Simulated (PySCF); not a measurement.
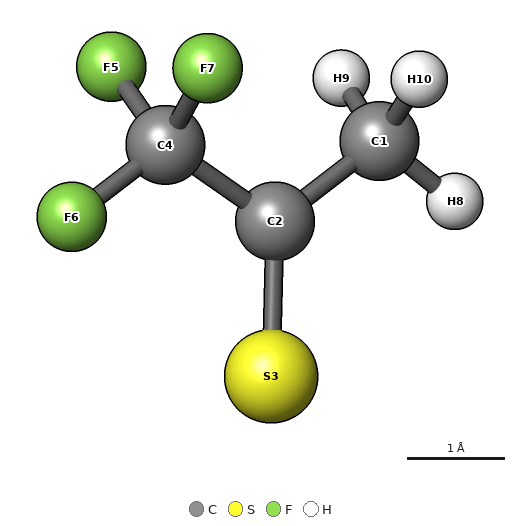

Figure 1. The structure (ball-and-stick view, seen at a tilt; atoms are numbered from 1 in the order of the input).

# C3H3F3S: NMR shielding calculation

- system: C3H3F3S, SMILES CC(=S)C(F)(F)F
- method: GIAO PBE0/6-31G NMR shielding, non-relativistic, gas phase (PySCF 2.14.0)

The geometry comes from this level: GFN2-xTB. Figures and captions count atoms from 1; the log counts them from 0 in places.

Input
```
{"job": {"kind": "nmr", "xc": "PBE0", "basis": "6-31G", "pop": true}, "charge": 0, "multiplicity": 1}
C      0.926540     0.122420    -0.911426
C      0.381533     0.248687     0.460728
S      1.173302     0.837731     1.736636
C     -1.049760    -0.238044     0.603980
F     -1.157893    -1.534510     0.257264
F     -1.541280    -0.122389     1.833803
F     -1.876503     0.437314    -0.216385
H      1.947599     0.490205    -0.946531
H      0.898902    -0.922100    -1.228564
H      0.306442     0.685342    -1.612031
```

The first line tells a small driver script what to run in PySCF; the rest is the geometry in Å.

Launch command:
```bash
OMP_NUM_THREADS=1 python <driver script> task.json out
```

Output
```
coarse grid: 10000 points
cycle   1  E = -812.9373766757  dE =  1.296e+00  |g| = 9.496e-01  |ddm| = 3.300e+00
cycle   2  E = -812.5341717918  dE =  4.032e-01  |g| = 1.707e+00  |ddm| = 2.778e+00
cycle   3  E = -813.1289644569  dE = -5.948e-01  |g| = 2.291e-01  |ddm| = 2.001e+00
cycle   4  E = -813.1414801348  dE = -1.252e-02  |g| = 7.940e-02  |ddm| = 3.675e-01
cycle   5  E = -813.1433331970  dE = -1.853e-03  |g| = 1.234e-02  |ddm| = 1.434e-01
cycle   6  E = -813.1433735675  dE = -4.037e-05  |g| = 1.608e-03  |ddm| = 1.605e-02
cycle   7  E = -813.1433740359  dE = -4.685e-07  |g| = 6.935e-04  |ddm| = 2.444e-03
final grid: 96304 points
cycle   8  E = -813.1170243071  dE = -2.003e-06  |g| = 1.142e-02  |ddm| = 2.292e-02
cycle   9  E = -813.1169168026  dE =  1.075e-04  |g| = 2.266e-02  |ddm| = 4.124e-02
cycle  10  E = -813.1170573202  dE = -1.405e-04  |g| = 2.291e-03  |ddm| = 3.108e-02
cycle  11  E = -813.1170585976  dE = -1.277e-06  |g| = 1.787e-04  |ddm| = 2.438e-03
cycle  12  E = -813.1170586020  dE = -4.376e-09  |g| = 1.083e-04  |ddm| = 2.341e-04
cycle  13  E = -813.1170586043  dE = -2.306e-09  |g| = 1.654e-05  |ddm| = 1.039e-04
cycle  14  E = -813.1170586043  dE = -5.321e-11  |g| = 7.695e-06  |ddm| = 2.620e-05
```

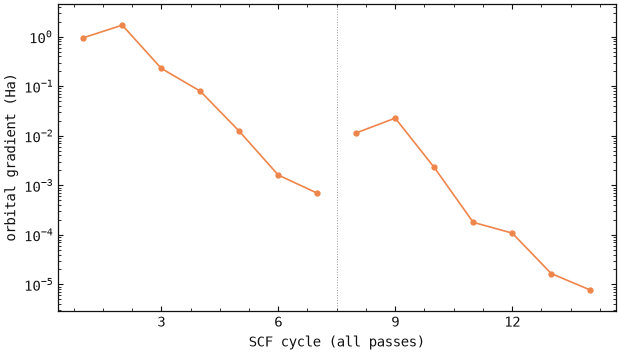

Figure 2. Convergence of the self-consistent field: orbital gradient against the SCF cycle. The dotted line marks the change from a coarse to the final integration grid. The first 7 cycles use a coarse grid, the final grid takes over at cycle 8, and the field converges after 14 cycles in all.

```
converged SCF energy = -813.1170586043

GIAO shielding tensors (ppm)
atom      isotropic    diamagn.    paramagn.     s11        s22        s33       span
  0 C      162.311     249.787     -87.476    132.514    155.436    198.984     66.470
  1 C      -43.559     260.398    -303.958   -217.741    -56.979    144.042    361.783
  2 S     -562.543    1055.442   -1617.985  -2113.330   -328.294    753.995   2867.326
  3 C       77.704     242.139    -164.435     59.912     66.383    106.816     46.904
  4 F      261.322     475.328    -214.006    183.728    244.299    355.938    172.210
  5 F      271.794     472.053    -200.259    207.464    271.171    336.746    129.281
  6 F      261.609     475.341    -213.733    183.986    244.650    356.190    172.203
  7 H       29.487      29.810      -0.323     25.857     29.002     33.603      7.747
  8 H       29.367      28.999       0.368     25.180     29.306     33.614      8.434
  9 H       29.359      29.006       0.353     25.157     29.337     33.582      8.425
```

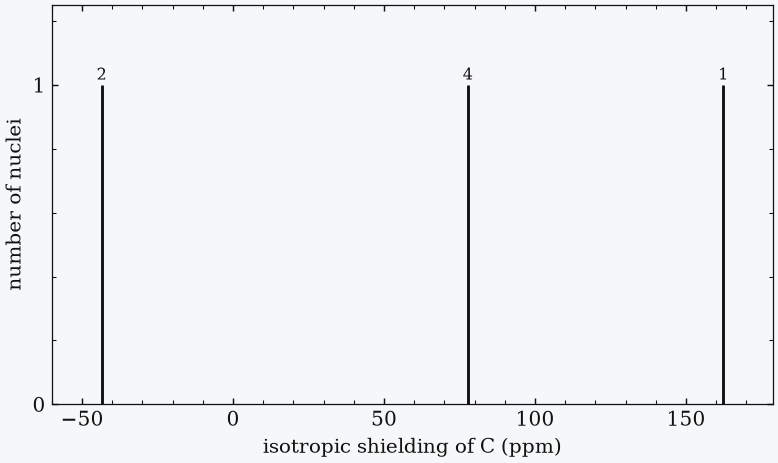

Figure 3. Isotropic shieldings of the carbon nuclei in this fixed geometry, labelled by atom number; shielding grows to the right, so chemical shift grows to the left. The least shielded is C2 (−43.6 ppm), the most shielded C1 (162.3 ppm).

Summary

```json
{"quantity": "outcome", "value": "converged"}
{"quantity": "total energy", "value": "−813.117059 hartree"}
{"quantity": "HOMO", "value": "−7.26 eV"}
{"quantity": "LUMO", "value": "−3.03 eV"}
{"quantity": "dipole moment", "value": "2.57 D"}
{"quantity": "isotropic shielding, C", "value": "−43.6 to 162.3 ppm"}
{"quantity": "isotropic shielding, S", "value": "−562.5 ppm"}
{"quantity": "isotropic shielding, F", "value": "261.3 to 271.8 ppm"}
{"quantity": "isotropic shielding, H", "value": "29.4 to 29.5 ppm"}
{"quantity": "hardware", "value": "1 CPU thread, shared host"}
{"quantity": "wall time", "value": "11 s"}
{"quantity": "peak memory", "value": "0.45 GiB"}
```

Settings chosen away from the usual ones: PBE0/6-31G.

Hardware used: one thread of Arm Neoverse N1. The machine was shared with other jobs.
